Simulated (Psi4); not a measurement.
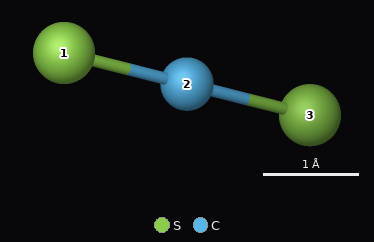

Figure 1. The input geometry (ball-and-stick view, seen at a tilt; atoms are numbered from 1 in the order of the input).

**Field calculation, with input and output: CS₂**

The run: field calculation of CS₂, SMILES S=C=S. Method and program: wB97X-D/DZP, RKS, in an applied electric field, ddPCM solvent acetone (Psi4 1.11).

The geometry comes from this level: PBE0-D4/def2-TZVP.

Input file (job.in):
```
memory 1600 MB

molecule m {
  0 1
  S      2.56435835    -0.29479728     1.37779932
  C      0.00000000     0.00000000     0.00000000
  S     -2.56435835     0.29479728    -1.37779932
  units au
  symmetry c1
  no_reorient
  no_com
}

set {
  basis          DZP
  reference      rks
  perturb_h      true
  perturb_with   dipole
  perturb_dipole [0.0, -0.005, 0.0]
  ddx            true
  ddx_model      pcm
  ddx_solvent    acetone
  ddx_radii_set  uff
}

result, w = energy("wb97x-d", return_wfn=True)
```

Command:
```bash
psi4 -i job.in -o job.out -n 1
```

The program's output:
```
Psi4 1.11 release

  PCM or DDX continuum solvation does not make use of molecular symmetry: further calculations in C1 point group.

   => Loading Basis Set <=

    Name: DZP
    Role: ORBITAL
    Keyword: BASIS

   => WB97X-D: Empirical Dispersion <=

    Chai and Head-Gordon Dispersion Correction

        s6 =       1.000000

         ---------------------------------------------------------
                                   SCF
                              RKS Reference
                        1 Threads,   1525 MiB Core
         ---------------------------------------------------------

  ==> Geometry <==

    Molecular point group: c1
    Full point group: D_inf_h

    Geometry (in Bohr), charge = 0, multiplicity = 1:

       Center              X                  Y                   Z               Mass
    ------------   -----------------  -----------------  -----------------  -----------------
         S            2.564358350000    -0.294797280000     1.377799320000    31.972071174400
         C            0.000000000000     0.000000000000     0.000000000000    12.000000000000
         S           -2.564358350000     0.294797280000    -1.377799320000    31.972071174400

  Running in c1 symmetry.

  Rotational constants: A = ************  B =      0.10997  C =      0.10997 [cm^-1]
  Rotational constants: A = ************  B =   3296.71222  C =   3296.71222 [MHz]
  Nuclear repulsion =  109.366273409280979

  Charge       = 0
  Multiplicity = 1
  Electrons    = 38
  Nalpha       = 19
  Nbeta        = 19

  ==> Algorithm <==

  SCF Algorithm Type is DF.
  DIIS enabled.
  MOM disabled.
  Fractional occupation disabled.
  Guess Type is SAD.
  Energy threshold   = 1.00e-06
  Density threshold  = 1.00e-06
  Integral threshold = 1.00e-12

  ==> Primary Basis <==

  Basis Set: DZP
    Blend: DZP
    Number of shells: 29
    Number of basis functions: 64
    Number of Cartesian functions: 64
    Spherical Harmonics?: false
    Max angular momentum: 2

  ==> DFT Potential <==

   => LibXC <=

    Version 7.1.2

   => Composite Functional: WB97X-D <=

    wB97X-D Hyb-GGA Exchange-Correlation Functional

    Deriv               =              1
    GGA                 =           TRUE
    Meta                =          FALSE

    Exchange Hybrid     =           TRUE
    MP2 Hybrid          =          FALSE

   => Exchange-Correlation Functionals <=

    1.0000   wB97X-D range-separated functional

   => Exact (HF) Exchange <=

    0.7780            HF,LR [omega = 0.2000]
    0.2220               HF

   => LibXC Density Thresholds  <==

    XC_HYB_GGA_XC_WB97X_D:  1.00E-14

   => Molecular Quadrature <=

    Radial Scheme          =       TREUTLER
    Pruning Scheme         =           NONE
    Nuclear Scheme         =       TREUTLER

    Blocking Scheme        =         OCTREE
    BS radius alpha        =              1
    Pruning alpha          =              1
    Radial Points          =             75
    Spherical Points       =            302
    Total Points           =          62292
    Total Blocks           =            538
    Max Points             =            252
    Max Functions          =             57
    Weights Tolerance      =       1.00E-15

   => Loading Basis Set <=

    Name: (DZP AUX)
    Role: JKFIT
    Keyword: DF_BASIS_SCF

  +----------------------------------------------------------------+
  |                                                                |
  |                        888      888 Y8b    d8Y                 |
  |                        888      888  Y8b  d8Y                  |
  |                        888      888   Y8888Y                   |
  |                    .d88888  .d88888    Y88Y                    |
  |                   d88  888 d88  888    d88b                    |
  |                   888  888 888  888   d8888b                   |
  |                   Y88b 888 Y88b 888  d8Y  Y8b                  |
  |                     Y88888   Y88888 d8Y    Y8b                 |
  |                                                                |
  |                              |
  |                         Version: 0.7.0                         |
  |                                                                |
  +----------------------------------------------------------------+
    enable_fmm              = True
    eta                     = 0.1
    fmm_local_lmax          = 6
    fmm_multipole_lmax      = 9
    incore                  = False
    jacobi_n_diis           = 20
    lmax                    = 9
    logfile                 =
    maxiter                 = 100
    n_lebedev               = 302
    n_proc                  = 1
    shift                   = 0.0
    solvent_kappa           = 0.0
    solvent_epsilon         = 20.493
    solvent_epsilon_optical = 1.841
    tol                     = 1e-08

    DDX numerical integration setup:

    dft_block_scheme     = ATOMIC
    dft_nuclear_scheme   = BECKE
    dft_pruning_scheme   = ROBUST
    dft_radial_points    = 35
    dft_radial_scheme    = BECKE
    dft_spherical_points = 110

    Cavity sphere setup (in Angstrom):

    Charge       X            Y            Z          Radius
    ------   ----------   ----------   ----------   ----------
     16.00     1.357000    -0.156000     0.729100     2.219250
      6.00     0.000000     0.000000     0.000000     2.118050
     16.00    -1.357000     0.156000    -0.729100     2.219250

    Cavity sphere setup (in Bohr):

    Charge       X            Y            Z          Radius
    ------   ----------   ----------   ----------   ----------
     16.00     2.564358    -0.294797     1.377799     4.193775
      6.00     0.000000     0.000000     0.000000     4.002534
     16.00    -2.564358     0.294797    -1.377799     4.193775

  ==> Integral Setup <==

  DFHelper Memory: AOs need 0.037 GiB; user supplied 1.031 GiB.
  SCF_SUBTYPE=INCORE selected. In-core MEM_DF algorithm will be used.
  Using in-core AOs.

  ==> MemDFJK: Density-Fitted J/K Matrices <==

    J tasked:                   Yes
    K tasked:                   Yes
    wK tasked:                  Yes
    Omega:                2.000E-01
    Memory [MiB]:              1055
    Algorithm:                 Core
    Schwarz Cutoff:           1E-12
    Mask sparsity (%):       5.0781
    Fitting Condition:        1E-10

   => Auxiliary Basis Set <=

  Basis Set: (DZP AUX)
    Blend: DEF2-UNIVERSAL-JKFIT
    Number of shells: 101
    Number of basis functions: 399
    Number of Cartesian functions: 399
    Spherical Harmonics?: false
    Max angular momentum: 4

  Cached 100.0% of DFT collocation blocks in 0.087 [GiB].

  Perturbing V by -0.005000 mu(y).
  Minimum eigenvalue in the overlap matrix is 1.6017453324E-03.
  Reciprocal condition number of the overlap matrix is 2.9061891232E-04.
    Using symmetric orthogonalization.

  ==> Pre-Iterations <==

  SCF Guess: Superposition of Atomic Densities via on-the-fly atomic UHF (no occupation information).

   -------------------------
    Irrep   Nso     Nmo
   -------------------------
     A         64      64
   -------------------------
    Total      64      64
   -------------------------

  ==> Iterations <==

                           Total Energy        Delta E     RMS |[F,P]|

   @DF-RKS iter SAD:  -834.10832504435996   -8.34108e+02   0.00000e+00
   @DF-RKS iter   1:  -834.40360581541256   -2.95281e-01   5.17544e-03 DIIS/ADIIS
   @DF-RKS iter   2:  -834.42448695426708   -2.08811e-02   2.21602e-03 DIIS/ADIIS
   @DF-RKS iter   3:  -834.42917094714721   -4.68399e-03   6.15979e-04 DIIS/ADIIS
   @DF-RKS iter   4:  -834.42998698288488   -8.16036e-04   1.50069e-04 DIIS/ADIIS
   @DF-RKS iter   5:  -834.43004724337231   -6.02605e-05   2.09780e-05 DIIS
   @DF-RKS iter   6:  -834.43004854362846   -1.30026e-06   8.86383e-06 DIIS
   @DF-RKS iter   7:  -834.43004871136191   -1.67733e-07   2.73216e-06 DIIS
   @DF-RKS iter   8:  -834.43004872908296   -1.77210e-08   1.72662e-07 DIIS
  Energy and wave function converged.

  ==> Post-Iterations <==

   Electrons on quadrature grid:
      Ntotal   =   37.9999984200 ; deviation = -1.580e-06

    Orbital Energies [Eh]
    ---------------------

    Doubly Occupied:

       1A    -89.086515     2A    -89.086284     3A    -10.430447
       4A     -8.099970     5A     -8.099867     6A     -6.047326
       7A     -6.047290     8A     -6.041864     9A     -6.041860
      10A     -6.041766    11A     -6.041763    12A     -0.971290
      13A     -0.876403    14A     -0.599024    15A     -0.518222
      16A     -0.483866    17A     -0.483862    18A     -0.351104
      19A     -0.351094

    Virtual:

      20A     -0.002806    21A     -0.002805    22A      0.138942
      23A      0.266692    24A      0.327377    25A      0.349185
      26A      0.394913    27A      0.395653    28A      0.573207
      29A      0.624993    30A      0.625151    31A      0.664759
      32A      0.664898    33A      0.779022    34A      0.779032
      35A      0.792390    36A      0.834325    37A      0.873471
      38A      0.873496    39A      0.887031    40A      0.887055
      41A      1.030776    42A      1.045210    43A      1.045233
      44A      1.218727    45A      1.509361    46A      1.612383
      47A      1.612415    48A      1.967515    49A      1.967516
      50A      2.641118    51A      3.785615    52A      4.122370
      53A      4.142079    54A      5.285776    55A      5.285777
      56A      5.304206    57A      5.304207    58A      5.536704
      59A      5.691500    60A     13.717426    61A     13.738392
      62A     26.476743    63A    201.254757    64A    201.268596

    Final Occupation by Irrep:
              A
    DOCC [    19 ]
    NA   [    19 ]
    NB   [    19 ]

  @DF-RKS Final Energy:  -834.43004872908296

   => Energetics <=

    Nuclear Repulsion Energy =            109.3662734092809785
    One-Electron Energy =               -1367.8192379825459284
    Two-Electron Energy =                 465.2560855123957140
    DFT Exchange-Correlation Energy =     -41.2326365962791854
    Empirical Dispersion Energy =          -0.0001449533979533
    VV10 Nonlocal Energy =                  0.0000000000000000
    DD Solvation Energy =                 -0.0003881185364490
    Total Energy =                       -834.4300487290829551

Computation Completed

Properties will be evaluated at   0.000000,   0.000000,   0.000000 [a0]

Properties computed using the SCF density matrix

 Multipole Moments:

 ------------------------------------------------------------------------------------
     Multipole            Electronic (a.u.)      Nuclear  (a.u.)        Total (a.u.)
 ------------------------------------------------------------------------------------

 L = 1.  Multiply by 2.5417464519 to convert [e a0] to [Debye]
 Dipole X            :         -0.0438781            0.0000000           -0.0438781
 Dipole Y            :          0.1094436            0.0000000            0.1094436
 Dipole Z            :         -0.0235748            0.0000000           -0.0235748
 Magnitude           :                                                    0.1202455

 ------------------------------------------------------------------------------------

	total time  =          2 seconds =       0.03 minutes

    Psi4 run time: 0:00:02.42
```

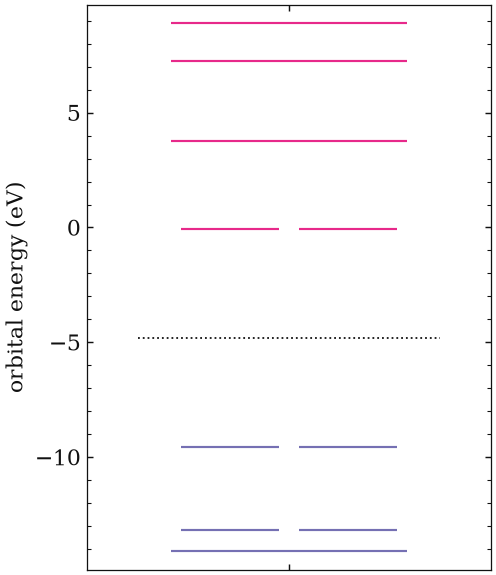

Figure 2. Orbital energies near the frontier; the dotted line parts filled from empty levels, and levels within 0.02 eV of each other stand side by side. Highest filled −9.55 eV, lowest empty −0.08 eV, 9.47 eV apart.

Results in brief:

- outcome: converged
- total energy: −834.430049 hartree
- dispersion energy: −0.000145 hartree
- solvation energy: −0.000388 hartree
- basis functions: 64
- HOMO: −9.55 eV
- LUMO: −0.08 eV
- dipole moment: 0.31 D
- hardware: 1 thread of Intel Xeon (Granite Rapids), 176 GiB of memory available, shared host
- wall time: 3.3 s
- peak memory: 0.33 GiB
